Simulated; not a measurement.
Molecular dynamics, with input and output: CH$_{8}$SSn (part 1 of 4)

System: CH$_{8}$SSn.
Method: RKS PBE/def2-SVP.

It belongs to a series of runs on one base structure; here: dynamics from the highest image of the converged band. Figures and captions count atoms from 1; the log counts them from 0 in places.

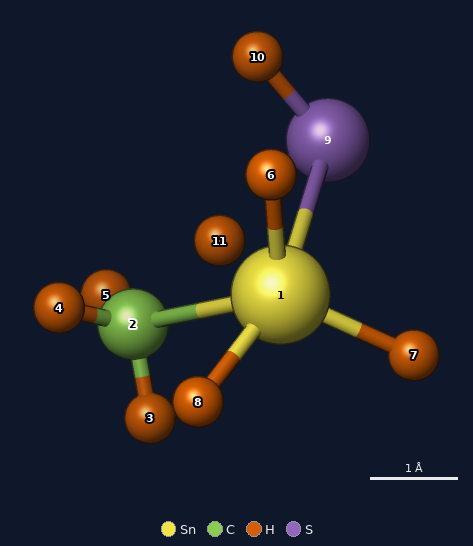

The structure as given in the input (ball-and-stick view, seen at a tilt; atoms are numbered from 1 in the order of the input). Sticks mark near contacts.

Input file
```yaml
crystal:
  periodic: [false, false, false]
  atoms:
    - { symbol: Sn, position_ang: [0.243799, 0.145831, 0.023839] }
    - { symbol: C, position_ang: [-0.030733, 0.063178, 2.481722] }
    - { symbol: H, position_ang: [-1.127012, -0.086338, 2.421703] }
    - { symbol: H, position_ang: [0.483136, -0.912528, 2.590097] }
    - { symbol: H, position_ang: [0.16549, 0.635807, 3.416132] }
    - { symbol: H, position_ang: [1.793602, -0.193126, -0.666007] }
    - { symbol: H, position_ang: [-0.847464, 1.195092, -0.803142] }
    - { symbol: H, position_ang: [-0.556445, -1.414775, 0.143122] }
    - { symbol: S, position_ang: [1.389294, 2.515961, 1.157472] }
    - { symbol: H, position_ang: [2.599256, 1.916181, 1.339528] }
    - { symbol: H, position_ang: [0.61038, 1.196118, 1.932834] }
basis:
  gaussian: { orbitals: def2-SVP }
hamiltonian:
  xc: pbe
md:
  timestep: 0.5
  n_steps: 200
  ensemble: nve
  temperature: 300.0
  initial_velocities: maxwell_boltzmann
  seed: 4591
```

Hardware: 2 threads of Arm Neoverse V1, 24 GiB of memory available, shared host.

Command:
```bash
dft run input.yaml --threads 2 --pin off --max-ram 3072MiB --backend cpu --events-out ev --progress --plain --runs-dir out
```

Log
```
Engine: dft, aarch64-unknown-linux-gnu
Functional definition: PBE
  parameter kappa = 0.804
  parameter beta = 0.06672455060314922
  exchange = pbe_x(kappa = kappa, mu = beta*pi^2/3)
  correlation = pbe_c(beta = beta)
1118 factors; their error is unknown
mean field evaluation 1: about -17813.6421 eV, gradient 5.2e1 eV
mean field evaluation 2: about -17797.2963 eV, gradient 8.2e1 eV
mean field evaluation 4: about -17820.5414 eV, gradient 7.2e0 eV
mean field evaluation 8: about -17820.7209 eV, gradient 1.1e-1 eV
mean field evaluation 16: about -17820.6865 eV, gradient 2.3e-4 eV
mean field -17820.68651517 eV, -654.8981501374 hartree, gradient 4.3e-5 eV, S^2 0.000000; 0 other end points of the search recorded, 0 dependent functions left out
the calculation of the forces begins
reference -17820.68655483 eV, -654.8981515946 hartree; 26, 26 occupied and 72, 72 virtual orbitals, 1118 factors
md step     0: t =     0.00 fs  T =   300.0 K  F+E_penalty+E_count = -17820.68651517 eV  E_kin = 0.349002 eV  conserved = -17820.33751317 eV  (27 SCF iters)
these checks for a lower state are left out or cut short: starts, cluster_reference, orbital_swaps, neighbouring_geometries, increment
1118 factors; their error is unknown
mean field -17820.68086692 eV, -654.8979425679 hartree, gradient 7.1e-6 eV, S^2 0.000000; 0 other end points of the search recorded, 0 dependent functions left out
the calculation of the forces begins
reference -17820.68090658 eV, -654.8979440255 hartree; 26, 26 occupied and 72, 72 virtual orbitals, 1118 factors
md step     1: t =     0.50 fs  T =   295.2 K  F+E_penalty+E_count = -17820.68086692 eV  E_kin = 0.343437 eV  conserved = -17820.33742993 eV  (30 SCF iters)
[... from here on the SCF iterations and repeated set-up lines of each step are left out, up to the last step ...]
md step     2: t =     1.00 fs  T =   281.8 K  F+E_penalty+E_count = -17820.66501043 eV  E_kin = 0.327780 eV  conserved = -17820.33723067 eV  (28 SCF iters)
md step     3: t =     1.50 fs  T =   262.2 K  F+E_penalty+E_count = -17820.64202326 eV  E_kin = 0.305057 eV  conserved = -17820.33696588 eV  (29 SCF iters)
md step     4: t =     2.00 fs  T =   240.1 K  F+E_penalty+E_count = -17820.61602266 eV  E_kin = 0.279320 eV  conserved = -17820.33670304 eV  (29 SCF iters)
md step     5: t =     2.50 fs  T =   218.9 K  F+E_penalty+E_count = -17820.59110950 eV  E_kin = 0.254603 eV  conserved = -17820.33650673 eV  (28 SCF iters)
md step     6: t =     3.00 fs  T =   201.1 K  F+E_penalty+E_count = -17820.57036924 eV  E_kin = 0.233954 eV  conserved = -17820.33641506 eV  (30 SCF iters)
md step     7: t =     3.50 fs  T =   188.1 K  F+E_penalty+E_count = -17820.55527310 eV  E_kin = 0.218846 eV  conserved = -17820.33642759 eV  (30 SCF iters)
md step     8: t =     4.00 fs  T =   179.8 K  F+E_penalty+E_count = -17820.54566276 eV  E_kin = 0.209150 eV  conserved = -17820.33651233 eV  (30 SCF iters)
md step     9: t =     4.50 fs  T =   175.0 K  F+E_penalty+E_count = -17820.54023944 eV  E_kin = 0.203618 eV  conserved = -17820.33662186 eV  (31 SCF iters)
md step    10: t =     5.00 fs  T =   172.4 K  F+E_penalty+E_count = -17820.53729203 eV  E_kin = 0.200577 eV  conserved = -17820.33671454 eV  (31 SCF iters)
md step    11: t =     5.50 fs  T =   170.7 K  F+E_penalty+E_count = -17820.53535456 eV  E_kin = 0.198589 eV  conserved = -17820.33676592 eV  (31 SCF iters)
md step    12: t =     6.00 fs  T =   169.2 K  F+E_penalty+E_count = -17820.53360818 eV  E_kin = 0.196839 eV  conserved = -17820.33676956 eV  (31 SCF iters)
md step    13: t =     6.50 fs  T =   167.9 K  F+E_penalty+E_count = -17820.53200095 eV  E_kin = 0.195269 eV  conserved = -17820.33673179 eV  (30 SCF iters)
md step    14: t =     7.00 fs  T =   167.2 K  F+E_penalty+E_count = -17820.53115874 eV  E_kin = 0.194493 eV  conserved = -17820.33666541 eV  (30 SCF iters)
md step    15: t =     7.50 fs  T =   168.1 K  F+E_penalty+E_count = -17820.53217667 eV  E_kin = 0.195590 eV  conserved = -17820.33658692 eV  (30 SCF iters)
md step    16: t =     8.00 fs  T =   171.8 K  F+E_penalty+E_count = -17820.53634116 eV  E_kin = 0.199824 eV  conserved = -17820.33651709 eV  (31 SCF iters)
md step    17: t =     8.50 fs  T =   179.1 K  F+E_penalty+E_count = -17820.54479242 eV  E_kin = 0.208314 eV  conserved = -17820.33647823 eV  (30 SCF iters)
md step    18: t =     9.00 fs  T =   190.5 K  F+E_penalty+E_count = -17820.55815723 eV  E_kin = 0.221665 eV  conserved = -17820.33649206 eV  (28 SCF iters)
md step    19: t =     9.50 fs  T =   206.0 K  F+E_penalty+E_count = -17820.57622176 eV  E_kin = 0.239653 eV  conserved = -17820.33656845 eV  (29 SCF iters)
md step    20: t =    10.00 fs  T =   224.4 K  F+E_penalty+E_count = -17820.59779369 eV  E_kin = 0.261098 eV  conserved = -17820.33669603 eV  (30 SCF iters)
md step    21: t =    10.50 fs  T =   244.2 K  F+E_penalty+E_count = -17820.62089697 eV  E_kin = 0.284058 eV  conserved = -17820.33683860 eV  (30 SCF iters)
md step    22: t =    11.00 fs  T =   263.4 K  F+E_penalty+E_count = -17820.64334377 eV  E_kin = 0.306400 eV  conserved = -17820.33694359 eV  (30 SCF iters)
md step    23: t =    11.50 fs  T =   280.7 K  F+E_penalty+E_count = -17820.66354525 eV  E_kin = 0.326583 eV  conserved = -17820.33696269 eV  (30 SCF iters)
md step    24: t =    12.00 fs  T =   296.0 K  F+E_penalty+E_count = -17820.68124940 eV  E_kin = 0.344373 eV  conserved = -17820.33687608 eV  (30 SCF iters)
md step    25: t =    12.50 fs  T =   310.4 K  F+E_penalty+E_count = -17820.69784571 eV  E_kin = 0.361137 eV  conserved = -17820.33670847 eV  (30 SCF iters)
md step    26: t =    13.00 fs  T =   326.2 K  F+E_penalty+E_count = -17820.71600212 eV  E_kin = 0.379475 eV  conserved = -17820.33652663 eV  (30 SCF iters)
md step    27: t =    13.50 fs  T =   345.8 K  F+E_penalty+E_count = -17820.73866572 eV  E_kin = 0.402245 eV  conserved = -17820.33642112 eV  (30 SCF iters)
md step    28: t =    14.00 fs  T =   370.7 K  F+E_penalty+E_count = -17820.76772313 eV  E_kin = 0.431248 eV  conserved = -17820.33647560 eV  (30 SCF iters)
md step    29: t =    14.50 fs  T =   400.6 K  F+E_penalty+E_count = -17820.80277754 eV  E_kin = 0.466039 eV  conserved = -17820.33673845 eV  (28 SCF iters)
md step    30: t =    15.00 fs  T =   432.6 K  F+E_penalty+E_count = -17820.84047991 eV  E_kin = 0.503281 eV  conserved = -17820.33719858 eV  (28 SCF iters)
md step    31: t =    15.50 fs  T =   461.6 K  F+E_penalty+E_count = -17820.87476786 eV  E_kin = 0.537001 eV  conserved = -17820.33776691 eV  (28 SCF iters)
md step    32: t =    16.00 fs  T =   481.4 K  F+E_penalty+E_count = -17820.89828822 eV  E_kin = 0.560027 eV  conserved = -17820.33826122 eV  (27 SCF iters)
md step    33: t =    16.50 fs  T =   487.1 K  F+E_penalty+E_count = -17820.90515029 eV  E_kin = 0.566720 eV  conserved = -17820.33843046 eV  (28 SCF iters)
md step    34: t =    17.00 fs  T =   478.3 K  F+E_penalty+E_count = -17820.89454711 eV  E_kin = 0.556479 eV  conserved = -17820.33806850 eV  (29 SCF iters)
md step    35: t =    17.50 fs  T =   461.0 K  F+E_penalty+E_count = -17820.87347514 eV  E_kin = 0.536254 eV  conserved = -17820.33722155 eV  (28 SCF iters)
md step    36: t =    18.00 fs  T =   446.4 K  F+E_penalty+E_count = -17820.85563535 eV  E_kin = 0.519319 eV  conserved = -17820.33631630 eV  (28 SCF iters)
md step    37: t =    18.50 fs  T =   446.1 K  F+E_penalty+E_count = -17820.85496730 eV  E_kin = 0.519018 eV  conserved = -17820.33594977 eV  (28 SCF iters)
md step    38: t =    19.00 fs  T =   464.7 K  F+E_penalty+E_count = -17820.87703631 eV  E_kin = 0.540643 eV  conserved = -17820.33639327 eV  (29 SCF iters)
md step    39: t =    19.50 fs  T =   496.7 K  F+E_penalty+E_count = -17820.91520310 eV  E_kin = 0.577874 eV  conserved = -17820.33732949 eV  (29 SCF iters)
md step    40: t =    20.00 fs  T =   530.4 K  F+E_penalty+E_count = -17820.95516370 eV  E_kin = 0.617009 eV  conserved = -17820.33815421 eV  (28 SCF iters)
md step    41: t =    20.50 fs  T =   554.7 K  F+E_penalty+E_count = -17820.98376720 eV  E_kin = 0.645302 eV  conserved = -17820.33846527 eV  (28 SCF iters)
md step    42: t =    21.00 fs  T =   564.8 K  F+E_penalty+E_count = -17820.99523626 eV  E_kin = 0.656998 eV  conserved = -17820.33823872 eV  (29 SCF iters)
md step    43: t =    21.50 fs  T =   562.4 K  F+E_penalty+E_count = -17820.99195881 eV  E_kin = 0.654272 eV  conserved = -17820.33768661 eV  (29 SCF iters)
md step    44: t =    22.00 fs  T =   554.1 K  F+E_penalty+E_count = -17820.98160912 eV  E_kin = 0.644555 eV  conserved = -17820.33705454 eV  (29 SCF iters)
md step    45: t =    22.50 fs  T =   547.5 K  F+E_penalty+E_count = -17820.97348464 eV  E_kin = 0.636967 eV  conserved = -17820.33651762 eV  (29 SCF iters)
md step    46: t =    23.00 fs  T =   549.8 K  F+E_penalty+E_count = -17820.97573088 eV  E_kin = 0.639566 eV  conserved = -17820.33616472 eV  (28 SCF iters)
md step    47: t =    23.50 fs  T =   565.4 K  F+E_penalty+E_count = -17820.99382333 eV  E_kin = 0.657804 eV  conserved = -17820.33601938 eV  (30 SCF iters)
md step    48: t =    24.00 fs  T =   596.6 K  F+E_penalty+E_count = -17821.03006346 eV  E_kin = 0.693997 eV  conserved = -17820.33606645 eV  (29 SCF iters)
md step    49: t =    24.50 fs  T =   642.5 K  F+E_penalty+E_count = -17821.08372213 eV  E_kin = 0.747450 eV  conserved = -17820.33627204 eV  (28 SCF iters)
md step    50: t =    25.00 fs  T =   700.5 K  F+E_penalty+E_count = -17821.15152252 eV  E_kin = 0.814924 eV  conserved = -17820.33659888 eV  (29 SCF iters)
md step    51: t =    25.50 fs  T =   766.1 K  F+E_penalty+E_count = -17821.22823346 eV  E_kin = 0.891221 eV  conserved = -17820.33701282 eV  (30 SCF iters)
md step    52: t =    26.00 fs  T =   833.6 K  F+E_penalty+E_count = -17821.30725586 eV  E_kin = 0.969775 eV  conserved = -17820.33748115 eV  (29 SCF iters)
md step    53: t =    26.50 fs  T =   896.8 K  F+E_penalty+E_count = -17821.38122733 eV  E_kin = 1.043270 eV  conserved = -17820.33795751 eV  (28 SCF iters)
md step    54: t =    27.00 fs  T =   949.4 K  F+E_penalty+E_count = -17821.44285441 eV  E_kin = 1.104496 eV  conserved = -17820.33835871 eV  (28 SCF iters)
md step    55: t =    27.50 fs  T =   986.6 K  F+E_penalty+E_count = -17821.48628402 eV  E_kin = 1.147734 eV  conserved = -17820.33855032 eV  (28 SCF iters)
md step    56: t =    28.00 fs  T =  1006.4 K  F+E_penalty+E_count = -17821.50914740 eV  E_kin = 1.170767 eV  conserved = -17820.33838085 eV  (27 SCF iters)
md step    57: t =    28.50 fs  T =  1011.7 K  F+E_penalty+E_count = -17821.51471404 eV  E_kin = 1.176929 eV  conserved = -17820.33778459 eV  (28 SCF iters)
md step    58: t =    29.00 fs  T =  1010.6 K  F+E_penalty+E_count = -17821.51261123 eV  E_kin = 1.175696 eV  conserved = -17820.33691489 eV  (27 SCF iters)
md step    59: t =    29.50 fs  T =  1014.4 K  F+E_penalty+E_count = -17821.51627868 eV  E_kin = 1.180114 eV  conserved = -17820.33616443 eV  (27 SCF iters)
md step    60: t =    30.00 fs  T =  1032.5 K  F+E_penalty+E_count = -17821.53708645 eV  E_kin = 1.201141 eV  conserved = -17820.33594526 eV  (27 SCF iters)
md step    61: t =    30.50 fs  T =  1067.6 K  F+E_penalty+E_count = -17821.57834933 eV  E_kin = 1.241983 eV  conserved = -17820.33636632 eV  (27 SCF iters)
md step    62: t =    31.00 fs  T =  1114.6 K  F+E_penalty+E_count = -17821.63375725 eV  E_kin = 1.296616 eV  conserved = -17820.33714078 eV  (27 SCF iters)
md step    63: t =    31.50 fs  T =  1163.6 K  F+E_penalty+E_count = -17821.69151264 eV  E_kin = 1.353684 eV  conserved = -17820.33782869 eV  (27 SCF iters)
md step    64: t =    32.00 fs  T =  1205.7 K  F+E_penalty+E_count = -17821.74083373 eV  E_kin = 1.402694 eV  conserved = -17820.33813939 eV  (27 SCF iters)
md step    65: t =    32.50 fs  T =  1236.5 K  F+E_penalty+E_count = -17821.77647950 eV  E_kin = 1.438447 eV  conserved = -17820.33803226 eV  (27 SCF iters)
md step    66: t =    33.00 fs  T =  1256.7 K  F+E_penalty+E_count = -17821.79962078 eV  E_kin = 1.461984 eV  conserved = -17820.33763712 eV  (28 SCF iters)
md step    67: t =    33.50 fs  T =  1271.3 K  F+E_penalty+E_count = -17821.81604835 eV  E_kin = 1.478914 eV  conserved = -17820.33713485 eV  (27 SCF iters)
md step    68: t =    34.00 fs  T =  1286.6 K  F+E_penalty+E_count = -17821.83343174 eV  E_kin = 1.496747 eV  conserved = -17820.33668494 eV  (27 SCF iters)
md step    69: t =    34.50 fs  T =  1308.6 K  F+E_penalty+E_count = -17821.85878548 eV  E_kin = 1.522387 eV  conserved = -17820.33639875 eV  (27 SCF iters)
md step    70: t =    35.00 fs  T =  1341.2 K  F+E_penalty+E_count = -17821.89665158 eV  E_kin = 1.560321 eV  conserved = -17820.33633086 eV  (27 SCF iters)
md step    71: t =    35.50 fs  T =  1385.4 K  F+E_penalty+E_count = -17821.94816824 eV  E_kin = 1.611685 eV  conserved = -17820.33648286 eV  (27 SCF iters)
md step    72: t =    36.00 fs  T =  1439.1 K  F+E_penalty+E_count = -17822.01099699 eV  E_kin = 1.674182 eV  conserved = -17820.33681500 eV  (27 SCF iters)
md step    73: t =    36.50 fs  T =  1498.0 K  F+E_penalty+E_count = -17822.07992501 eV  E_kin = 1.742659 eV  conserved = -17820.33726601 eV  (27 SCF iters)
md step    74: t =    37.00 fs  T =  1555.9 K  F+E_penalty+E_count = -17822.14785158 eV  E_kin = 1.810083 eV  conserved = -17820.33776833 eV  (27 SCF iters)
md step    75: t =    37.50 fs  T =  1606.3 K  F+E_penalty+E_count = -17822.20692710 eV  E_kin = 1.868679 eV  conserved = -17820.33824787 eV  (27 SCF iters)
md step    76: t =    38.00 fs  T =  1642.9 K  F+E_penalty+E_count = -17822.24982824 eV  E_kin = 1.911220 eV  conserved = -17820.33860854 eV  (27 SCF iters)
md step    77: t =    38.50 fs  T =  1661.3 K  F+E_penalty+E_count = -17822.27136436 eV  E_kin = 1.932647 eV  conserved = -17820.33871760 eV  (27 SCF iters)
md step    78: t =    39.00 fs  T =  1660.8 K  F+E_penalty+E_count = -17822.27054100 eV  E_kin = 1.932107 eV  conserved = -17820.33843442 eV  (27 SCF iters)
md step    79: t =    39.50 fs  T =  1646.0 K  F+E_penalty+E_count = -17822.25256276 eV  E_kin = 1.914850 eV  conserved = -17820.33771253 eV  (26 SCF iters)
md step    80: t =    40.00 fs  T =  1626.8 K  F+E_penalty+E_count = -17822.22923633 eV  E_kin = 1.892503 eV  conserved = -17820.33673339 eV  (28 SCF iters)
md step    81: t =    40.50 fs  T =  1616.1 K  F+E_penalty+E_count = -17822.21594184 eV  E_kin = 1.880023 eV  conserved = -17820.33591847 eV  (27 SCF iters)
md step    82: t =    41.00 fs  T =  1624.2 K  F+E_penalty+E_count = -17822.22522661 eV  E_kin = 1.889533 eV  conserved = -17820.33569384 eV  (27 SCF iters)
md step    83: t =    41.50 fs  T =  1654.2 K  F+E_penalty+E_count = -17822.26055049 eV  E_kin = 1.924401 eV  conserved = -17820.33614973 eV  (27 SCF iters)
md step    84: t =    42.00 fs  T =  1700.3 K  F+E_penalty+E_count = -17822.31496903 eV  E_kin = 1.978009 eV  conserved = -17820.33696037 eV  (27 SCF iters)
md step    85: t =    42.50 fs  T =  1752.0 K  F+E_penalty+E_count = -17822.37586397 eV  E_kin = 2.038201 eV  conserved = -17820.33766315 eV  (27 SCF iters)
md step    86: t =    43.00 fs  T =  1799.9 K  F+E_penalty+E_count = -17822.43183455 eV  E_kin = 2.093851 eV  conserved = -17820.33798317 eV  (28 SCF iters)
md step    87: t =    43.50 fs  T =  1838.8 K  F+E_penalty+E_count = -17822.47705328 eV  E_kin = 2.139131 eV  conserved = -17820.33792231 eV  (28 SCF iters)
md step    88: t =    44.00 fs  T =  1868.7 K  F+E_penalty+E_count = -17822.51156616 eV  E_kin = 2.173920 eV  conserved = -17820.33764632 eV  (27 SCF iters)
md step    89: t =    44.50 fs  T =  1892.5 K  F+E_penalty+E_count = -17822.53899514 eV  E_kin = 2.201655 eV  conserved = -17820.33734003 eV  (28 SCF iters)
md step    90: t =    45.00 fs  T =  1914.0 K  F+E_penalty+E_count = -17822.56376740 eV  E_kin = 2.226644 eV  conserved = -17820.33712362 eV  (28 SCF iters)
md step    91: t =    45.50 fs  T =  1935.9 K  F+E_penalty+E_count = -17822.58919578 eV  E_kin = 2.252159 eV  conserved = -17820.33703676 eV  (28 SCF iters)
md step    92: t =    46.00 fs  T =  1959.6 K  F+E_penalty+E_count = -17822.61674686 eV  E_kin = 2.279686 eV  conserved = -17820.33706076 eV  (28 SCF iters)
md step    93: t =    46.50 fs  T =  1984.9 K  F+E_penalty+E_count = -17822.64621240 eV  E_kin = 2.309058 eV  conserved = -17820.33715464 eV  (27 SCF iters)
md step    94: t =    47.00 fs  T =  2010.6 K  F+E_penalty+E_count = -17822.67625477 eV  E_kin = 2.338967 eV  conserved = -17820.33728765 eV  (28 SCF iters)
md step    95: t =    47.50 fs  T =  2035.0 K  F+E_penalty+E_count = -17822.70485186 eV  E_kin = 2.367399 eV  conserved = -17820.33745248 eV  (28 SCF iters)
md step    96: t =    48.00 fs  T =  2056.0 K  F+E_penalty+E_count = -17822.72944711 eV  E_kin = 2.391794 eV  conserved = -17820.33765279 eV  (28 SCF iters)
md step    97: t =    48.50 fs  T =  2070.8 K  F+E_penalty+E_count = -17822.74697153 eV  E_kin = 2.409096 eV  conserved = -17820.33787510 eV  (28 SCF iters)
md step    98: t =    49.00 fs  T =  2076.9 K  F+E_penalty+E_count = -17822.75414849 eV  E_kin = 2.416089 eV  conserved = -17820.33805937 eV  (26 SCF iters)
md step    99: t =    49.50 fs  T =  2072.0 K  F+E_penalty+E_count = -17822.74848151 eV  E_kin = 2.410388 eV  conserved = -17820.33809384 eV  (28 SCF iters)
md step   100: t =    50.00 fs  T =  2056.2 K  F+E_penalty+E_count = -17822.72994158 eV  E_kin = 2.392081 eV  conserved = -17820.33786030 eV  (27 SCF iters)
md step   101: t =    50.50 fs  T =  2033.2 K  F+E_penalty+E_count = -17822.70263180 eV  E_kin = 2.365302 eV  conserved = -17820.33733022 eV  (27 SCF iters)
md step   102: t =    51.00 fs  T =  2010.0 K  F+E_penalty+E_count = -17822.67500342 eV  E_kin = 2.338342 eV  conserved = -17820.33666125 eV  (27 SCF iters)
md step   103: t =    51.50 fs  T =  1995.3 K  F+E_penalty+E_count = -17822.65735069 eV  E_kin = 2.321180 eV  conserved = -17820.33617057 eV  (27 SCF iters)
md step   104: t =    52.00 fs  T =  1995.1 K  F+E_penalty+E_count = -17822.65708205 eV  E_kin = 2.320941 eV  conserved = -17820.33614066 eV  (27 SCF iters)
md step   105: t =    52.50 fs  T =  2009.8 K  F+E_penalty+E_count = -17822.67463157 eV  E_kin = 2.338043 eV  conserved = -17820.33658890 eV  (27 SCF iters)
md step   106: t =    53.00 fs  T =  2033.8 K  F+E_penalty+E_count = -17822.70324264 eV  E_kin = 2.366002 eV  conserved = -17820.33724064 eV  (27 SCF iters)
```

Run time: the PBE/def2-SVP dynamics run behind this (11 atoms in its input) took 6.3 min (wall time) on 2 threads of Arm Neoverse V1. The machine was shared, so the time is rough. The program was a development build.
